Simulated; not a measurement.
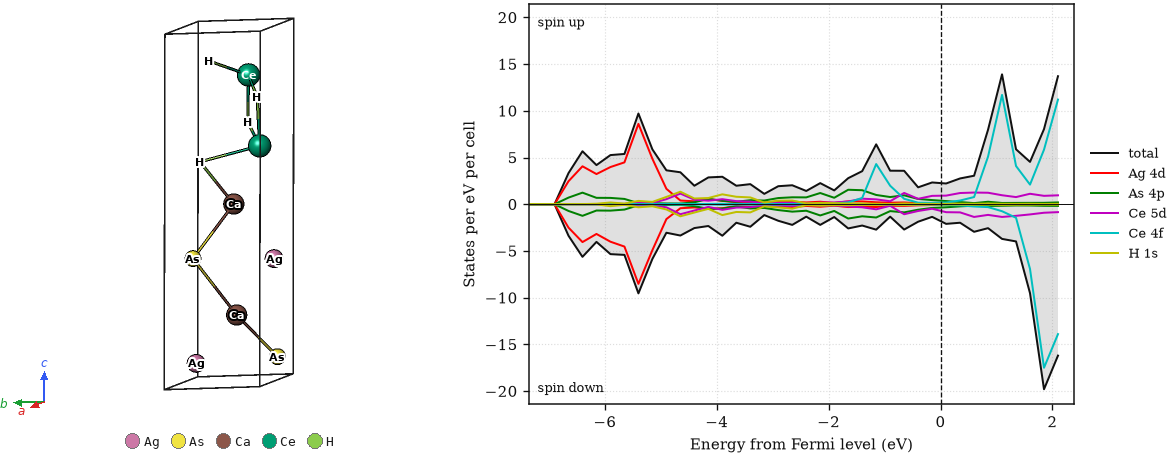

Density of states, beside the structure. Energies are counted from the Fermi level. The partial curves are projected on Löwdin-orthogonalised atomic shells. Spin-down states are drawn negative.

System: CaCeAgAsH2 (interface cell), 12 atoms in the cell.

```yaml
crystal:
  lattice:
    - [4.11374, 0.01481, -0.01262]
    - [2.04405, -3.48813, -0.01956]
    - [-0.04638, 0.05622, 14.94204]
  atoms:
    - { symbol: Ag, position: [0.79961, 0.73618, 0.06452] }
    - { symbol: Ag, position: [0.11843, 0.16005, 0.32972] }
    - { symbol: As, position: [0.78831, 0.77554, 0.35916] }
    - { symbol: As, position: [0.14476, 0.11289, 0.05441] }
    - { symbol: Ca, position: [0.49132, 0.42007, 0.18677] }
    - { symbol: Ca, position: [0.39019, 0.48797, 0.49585] }
    - { symbol: Ce, position: [0.86470, 0.05245, 0.67295] }
    - { symbol: Ce, position: [0.30951, 0.36516, 0.85513] }
    - { symbol: H, position: [0.23774, 0.39670, 0.72090] }
    - { symbol: H, position: [0.60225, 0.68041, 0.90781] }
    - { symbol: H, position: [0.56078, 0.78450, 0.62322] }
    - { symbol: H, position: [0.94128, 0.05342, 0.81214] }
```

Method: DFT with PBE, PAW plane waves, U = 2.81 eV, J = 0.65 eV on Ce f, spin-polarised, 5×5×2 k mesh, 420 eV cutoff.

What is the density of states at the Fermi level?

Answer. It is a metal. The density of states at the Fermi level is about 4 per eV and cell (mean within 0.25 eV), or 0.33 per atom.

How spin-polarised are the states at the Fermi level?

Answer. At the Fermi level spin up gives about 2.3 and spin down about 1.7 states per eV, a polarisation (up − down)/(up + down) of about 0.1.

Is the cell magnetic? Give the net moment.

Answer. The two spin channels differ: the cell has a net moment of 2.3 μB, with spin up in the majority.

Where is the centre of the Ag 4d band?

Answer. Over the range shown, the centre of the Ag 4d weight lies 5.3 eV below the Fermi level, and the shell is essentially full. The centres of the two spins are 0.0 eV apart (the exchange splitting).

What carries the states at the Fermi level?

Answer. By projected weight, the states within 0.3 eV of the Fermi level are Ce 5d (50 %) and As 4p (25 %); the projections cover about 80 % of the total there.

The run may have settled in a state above the lowest, so this need not be the ground state.

Run time: the run behind this (12 atoms in its input) took 2.3 min on 2 threads (processor not recorded). The program was a development build.
